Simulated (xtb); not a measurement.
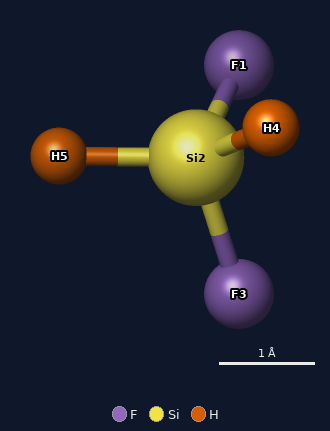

**Figure 1.** The input geometry (ball-and-stick view, seen at a tilt; atoms are numbered from 1 in the order of the input).

**Frequency calculation, with input and output: SiH2F2**

SiH2F2, computed with GFN2-xTB (xtb 6.7.1).

The geometry was optimised with GFN2-xTB.

## What the program printed
```
* xtb version 6.7.1
   ID    Z sym.   atoms
    1    9 f      1, 3
    2   14 si     2
    3    1 h      4, 5

           -------------------------------------------------
          |                Calculation Setup                |
           -------------------------------------------------

          program call               : xtb struc.tmol -I xcontrol --gfn 2 --hess
          coordinate file            : struc.tmol
          omp threads                :                     1

           -------------------------------------------------
          |                 G F N 2 - x T B                 |
           -------------------------------------------------

      * Hamiltonian:
        H0-scaling (s, p, d)           1.850000    2.230000    2.230000
        zeta-weighting                 0.500000
      * Dispersion:
        s8                             2.700000
        a1                             0.520000
        a2                             5.000000
        s9                             5.000000
      * Repulsion:
        kExp                           1.500000    1.000000
        rExp                           1.000000
      * Coulomb:
        alpha                          2.000000
        third order                    shell-resolved
        anisotropic                    true
        a3                             3.000000
        a5                             4.000000
        cn-shift                       1.200000
        cn-exp                         4.000000
        max-rad                        5.000000

          ...................................................
          :                      SETUP                      :
          :.................................................:
          :  # basis functions                  20          :
          :  # atomic orbitals                  19          :
          :  # shells                            9          :
          :  # electrons                        20          :
          :  max. iterations                   250          :
          :  Hamiltonian                  GFN2-xTB          :
          :  restarted?                      false          :
          :  GBSA solvation                  false          :
          :  PC potential                    false          :
          :  electronic temp.          300.0000000     K    :
          :  accuracy                    1.0000000          :
          :  -> integral cutoff          0.2500000E+02      :
          :  -> integral neglect         0.1000000E-07      :
          :  -> SCF convergence          0.1000000E-05 Eh   :
          :  -> wf. convergence          0.1000000E-03 e    :
          :  Broyden damping             0.4000000          :
          :  net charge                          0          :
          :  unpaired electrons                  0          :
          ...................................................

 iter      E             dE          RMSdq      gap      omega  full diag
   1    -12.3435530 -0.123436E+02  0.778E+00    7.78       0.0  T
   2    -12.3916192 -0.480662E-01  0.368E+00    6.76       1.0  T
   3    -12.3955726 -0.395340E-02  0.221E+00    6.84       1.0  T
   4    -12.3963849 -0.812239E-03  0.134E+00    6.74       1.0  T
   5    -12.3955488  0.836049E-03  0.598E-01    6.86       1.0  T
   6    -12.3964979 -0.949092E-03  0.144E-01    6.77       1.0  T
   7    -12.3965289 -0.309669E-04  0.278E-02    6.76       1.6  T
   8    -12.3965299 -0.981250E-06  0.144E-03    6.75      31.0  T
   9    -12.3965299  0.695529E-09  0.495E-04    6.75      90.4  T
  10    -12.3965299 -0.118808E-08  0.114E-04    6.75     390.6  T

   *** convergence criteria satisfied after 10 iterations ***

         #    Occupation            Energy/Eh            Energy/eV
      -------------------------------------------------------------
         1        2.0000           -0.8919108             -24.2701
       ...           ...                  ...                  ...
         4        2.0000           -0.5385663             -14.6551
         5        2.0000           -0.5333420             -14.5130
         6        2.0000           -0.5332063             -14.5093
         7        2.0000           -0.5184891             -14.1088
         8        2.0000           -0.5113794             -13.9153
         9        2.0000           -0.4995742             -13.5941
        10        2.0000           -0.4528550             -12.3228 (HOMO)
        11                         -0.2046194              -5.5680 (LUMO)
        12                         -0.1905438              -5.1850
        13                         -0.1304310              -3.5492
        14                         -0.0487376              -1.3262
        15                          0.0119985               0.3265
       ...                                ...                  ...
        19                          0.9371870              25.5022
      -------------------------------------------------------------
                  HL-Gap            0.2482356 Eh            6.7548 eV
             Fermi-level           -0.3287372 Eh           -8.9454 eV

 SCC (total)                   0 d,  0 h,  0 min,  0.002 sec
 SCC setup                      ...        0 min,  0.000 sec (  2.612%)
 Dispersion                     ...        0 min,  0.000 sec (  0.986%)
 classical contributions        ...        0 min,  0.000 sec (  0.383%)
 integral evaluation            ...        0 min,  0.000 sec ( 17.576%)
 iterations                     ...        0 min,  0.001 sec ( 51.007%)
 molecular gradient             ...        0 min,  0.000 sec ( 24.192%)
 printout                       ...        0 min,  0.000 sec (  2.889%)

         :::::::::::::::::::::::::::::::::::::::::::::::::::::
         ::                     SUMMARY                     ::
         :::::::::::::::::::::::::::::::::::::::::::::::::::::
         :: total energy             -12.348205100847 Eh    ::
         :: gradient norm              0.000025104000 Eh/a0 ::
         :: HOMO-LUMO gap              6.754834439525 eV    ::
         ::.................................................::
         :: SCC energy               -12.396529767041 Eh    ::
         :: -> isotropic ES            0.037527501721 Eh    ::
         :: -> anisotropic ES         -0.000361739325 Eh    ::
         :: -> anisotropic XC         -0.001124475613 Eh    ::
         :: -> dispersion             -0.001635204220 Eh    ::
         :: repulsion energy           0.048324666194 Eh    ::
         :: add. restraining           0.000000000000 Eh    ::
         :: total charge              -0.000000000000 e     ::
         :::::::::::::::::::::::::::::::::::::::::::::::::::::

           -------------------------------------------------
          |                Numerical Hessian                |
           -------------------------------------------------
step length          :   0.00500
SCC accuracy         :   0.05000
Hessian scale factor :   1.00000
frozen atoms in %    :   0.00000    0
RMS gradient         :   0.00003
estimated CPU  time      0.00 min

writing file <hessian>.

 projected vibrational frequencies (cm⁻¹)
eigval :       -0.00    -0.00    -0.00     0.00     0.00     0.00
eigval :      236.17   539.71   548.22   719.55   752.41   838.91
eigval :      892.72  2436.96  2457.21
           -------------------------------------------------
          |                Property Printout                |
           -------------------------------------------------

    * Orbital Energies and Occupations

         #    Occupation            Energy/Eh            Energy/eV
      -------------------------------------------------------------
         1        2.0000           -0.8919112             -24.2701
         2        2.0000           -0.8134062             -22.1339
         3        2.0000           -0.6592015             -17.9378
         4        2.0000           -0.5385665             -14.6551
         5        2.0000           -0.5333422             -14.5130
         6        2.0000           -0.5332065             -14.5093
         7        2.0000           -0.5184891             -14.1088
         8        2.0000           -0.5113794             -13.9153
         9        2.0000           -0.4995744             -13.5941
        10        2.0000           -0.4528555             -12.3228 (HOMO)
        11                         -0.2046205              -5.5680 (LUMO)
        12                         -0.1905452              -5.1850
        13                         -0.1304319              -3.5492
        14                         -0.0487383              -1.3262
        15                          0.0119977               0.3265
        16                          0.3952789              10.7561
        17                          0.6291718              17.1206
        18                          0.8646912              23.5294
        19                          0.9371861              25.5021
      -------------------------------------------------------------
                  HL-Gap            0.2482350 Eh            6.7548 eV
             Fermi-level           -0.3287380 Eh           -8.9454 eV

     #   Z          covCN         q      C6AA      α(0)
     1   9 f        0.705    -0.256    11.837     4.063
     2  14 si       3.257     0.604   124.762    23.029
     3   9 f        0.705    -0.256    11.837     4.063
     4   1 h        0.923    -0.046     4.002     3.129
     5   1 h        0.923    -0.046     4.002     3.129

 Mol. C6AA /au·bohr⁶  :        461.532080
 Mol. C8AA /au·bohr⁸  :      17924.197941
 Mol. α(0) /au        :         37.410928

Wiberg/Mayer (AO) data.
largest (>0.10) Wiberg bond orders for each atom

 ---------------------------------------------------------------------------
     #   Z sym  total        # sym  WBO       # sym  WBO       # sym  WBO
 ---------------------------------------------------------------------------
     1   9 f    1.213 --     2 si   1.115
     2  14 si   4.017 --     1 f    1.115     3 f    1.115     4 h    0.894
                             5 h    0.894
     3   9 f    1.213 --     2 si   1.115
     4   1 h    0.998 --     2 si   0.894
     5   1 h    0.998 --     2 si   0.894
 ---------------------------------------------------------------------------

Topologies differ in total number of bonds
Writing topology from bond orders to xtbtopo.mol

molecular dipole:
                 x           y           z       tot (Debye)
 q only:       -0.080      -0.008      -0.831
   full:       -0.087      -0.009      -0.899       2.296
molecular quadrupole (traceless):
                xx          xy          yy          xz          yz          zz
 q only:       -1.169       1.301       1.115       0.106      -0.136       0.054
  q+dip:       -2.031       2.491       2.350       0.141      -0.267      -0.319
   full:       -1.549       1.874       1.746       0.112      -0.200      -0.197

           -------------------------------------------------
          |               Frequency Printout                |
           -------------------------------------------------
 projected vibrational frequencies (cm⁻¹)
eigval :       -0.00    -0.00    -0.00     0.00     0.00     0.00
eigval :      236.17   539.71   548.22   719.55   752.41   838.91
eigval :      892.72  2436.96  2457.21
 reduced masses (amu)
   1: 18.05   2: 19.79   3: 19.11   4: 22.03   5: 22.14   6: 19.98   7: 20.40   8:  1.92
   9:  7.41  10:  2.50  11:  2.20  12: 21.86  13: 23.17  14:  2.31  15:  1.43
 IR intensities (km·mol⁻¹)
   1:  8.07   2:  0.55   3:  1.36   4:  0.58   5:  1.17   6:  1.09   7: 26.03   8:  0.00
   9:210.80  10:129.31  11:150.44  12:167.17  13:299.49  14:319.38  15: 85.04
 Raman intensities (Ä⁴*amu⁻¹)
   1:  0.00   2:  0.00   3:  0.00   4:  0.00   5:  0.00   6:  0.00   7:  0.00   8:  0.00
   9:  0.00  10:  0.00  11:  0.00  12:  0.00  13:  0.00  14:  0.00  15:  0.00
 output can be read by thermo (or use thermo option).
Molecule has the following symmetry elements: (C2) 2*(sigma)
It seems to be the C2v point group
 writing <g98.out> molden fake output.
 recommended (thermochemical) frequency scaling factor: 1.0
           -------------------------------------------------
          |             Thermodynamic Functions             |
           -------------------------------------------------

c2v symmetry found (for desy threshold:  0.10E+00) used in thermo

          ...................................................
          :                      SETUP                      :
          :.................................................:
          :  # frequencies                           9      :
          :  # imaginary freq.                       0      :
          :  linear?                             false      :
          :  only rotor calc.                    false      :
          :  symmetry                              c2v      :
          :  rotational number                       2      :
          :  scaling factor                  1.0000000      :
          :  rotor cutoff                   50.0000000 cm⁻¹ :
          :  imag. cutoff                  -20.0000000 cm⁻¹ :
          :.................................................:

    mode    ω/cm⁻¹     T·S(HO)/kcal·mol⁻¹    T·S(FR)/kcal·mol⁻¹   T·S(vib)
   ------------------------------------------------------------------------
       1    236.17    -0.54607 ( 99.80%)    -0.59623 (  0.20%)    -0.54617
   ------------------------------------------------------------------------

   temp. (K)  partition function   enthalpy   heat capacity  entropy
                                   cal/mol     cal/K/mol   cal/K/mol   J/K/mol
 298.15  VIB   1.87                  762.596      6.717      3.801
         ROT  0.126E+05              888.752      2.981     21.742
         INT  0.235E+05             1651.348      9.698     25.543
         TR   0.544E+27             1481.254      4.968     38.555
         TOT                        3132.6019    14.6663    64.0986   268.1886

       T/K    H(0)-H(T)+PV         H(T)/Eh          T*S/Eh         G(T)/Eh
   ------------------------------------------------------------------------
    298.15    0.499212E-02    0.264567E-01    0.304553E-01   -0.399859E-02
   ------------------------------------------------------------------------

         :::::::::::::::::::::::::::::::::::::::::::::::::::::
         ::                  THERMODYNAMIC                  ::
         :::::::::::::::::::::::::::::::::::::::::::::::::::::
         :: total free energy         -12.352203686007 Eh   ::
         ::.................................................::
         :: total energy              -12.348205100881 Eh   ::
         :: zero point energy           0.021464612141 Eh   ::
         :: G(RRHO) w/o ZPVE           -0.025463197267 Eh   ::
         :: G(RRHO) contrib.           -0.003998585126 Eh   ::
         :::::::::::::::::::::::::::::::::::::::::::::::::::::

           -------------------------------------------------
          | TOTAL ENERGY              -12.348205100881 Eh   |
          | TOTAL ENTHALPY            -12.321748369827 Eh   |
          | TOTAL FREE ENERGY         -12.352203686007 Eh   |
          | GRADIENT NORM               0.000025215894 Eh/α |
          | HOMO-LUMO GAP               6.754817067313 eV   |
           -------------------------------------------------

------------------------------------------------------------------------
------------------------------------------------------------------------
 total:
 *  cpu-time:     0 d,  0 h,  0 min,  0.037 sec
 * ratio c/w:     1.000 speedup
 SCF:
 *  cpu-time:     0 d,  0 h,  0 min,  0.002 sec
 * ratio c/w:     0.999 speedup
 analytical hessian:
 *  cpu-time:     0 d,  0 h,  0 min,  0.030 sec
 * ratio c/w:     1.000 speedup
```

## File vibspectrum
```
$vibrational spectrum
#  mode     symmetry     wave number   IR intensity    selection rules
#                         cm**(-1)      (km*mol⁻¹)        IR
     1                      -0.00         0.00000          -
     2                      -0.00         0.00000          -
     3                      -0.00         0.00000          -
     4                       0.00         0.00000          -
     5                       0.00         0.00000          -
     6                       0.00         0.00000          -
     7        a            236.17        26.02971         YES
     8        a            539.71         0.00002         NO
     9        a            548.22       210.80486         YES
    10        a            719.55       129.31442         YES
    11        a            752.41       150.43981         YES
    12        a            838.91       167.17387         YES
    13        a            892.72       299.48775         YES
    14        a           2436.96       319.38247         YES
    15        a           2457.21        85.03987         YES
$end
```

## Standard error
```
normal termination of xtb
```

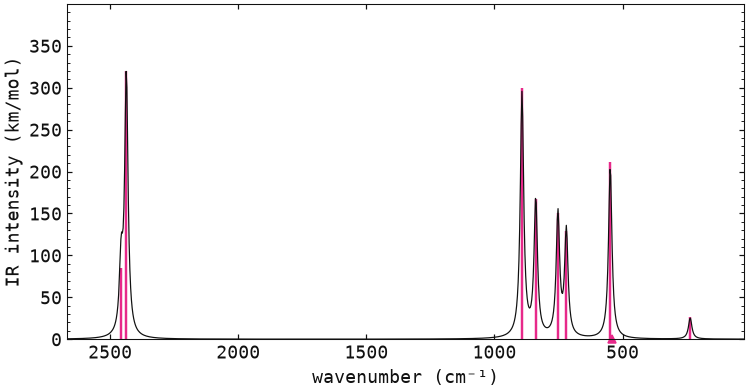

**Figure 2.** Harmonic infrared spectrum, unscaled: sticks (degenerate modes added up, dark ones marked on the axis) with a Lorentzian envelope of 16 cm⁻¹ full width, scaled to the tallest stick. 9 modes from 236 to 2457 cm⁻¹, none imaginary. The strongest line is at 2437 cm⁻¹ (319 km/mol). All modes, in cm⁻¹ (km/mol): 236 (26), 540 (0.0), 548 (211), 720 (129), 752 (150), 839 (167), 893 (299), 2437 (319), 2457 (85).

This output came from the following input.

## Input (struc.tmol)
```
$coord
     -1.977239341457      0.989271626242      1.853859122780  f
     -0.020276761317     -0.002116493260     -0.210137545058  si
      2.297075488050     -0.955861268358      1.461060650516  f
     -1.121287893308     -2.173789755680     -1.436928847904  h
      0.821728508032      2.142514788317     -1.667891174856  h
$end
```

## File xcontrol
```
$hess
   sccacc=0.05
$end
```

Run as:
```bash
xtb struc.tmol -I xcontrol --gfn 2 --hess > xtb.out 2> xtb.err
```

## Summary

- outcome: converged
- electrons treated: 20
- total energy: −12.348205 hartree
- dispersion energy: −0.001635 hartree
- basis functions: 20
- HOMO: −12.32 eV
- LUMO: −5.57 eV
- zero-point energy: 0.021465 hartree
- dipole moment: 2.30 D
- wavenumbers, lowest and highest: 236 and 2457 cm⁻¹
- hardware: 1 thread of Intel Xeon (Granite Rapids), 96 GiB of memory available, shared host
- peak memory: 0.071 GiB

## Remarks

Settings noted for this run: method = gfn2-xtb; task = frequencies; x = {"hess_scc_accuracy": 0.05}; geo = {"prev": "A"}.
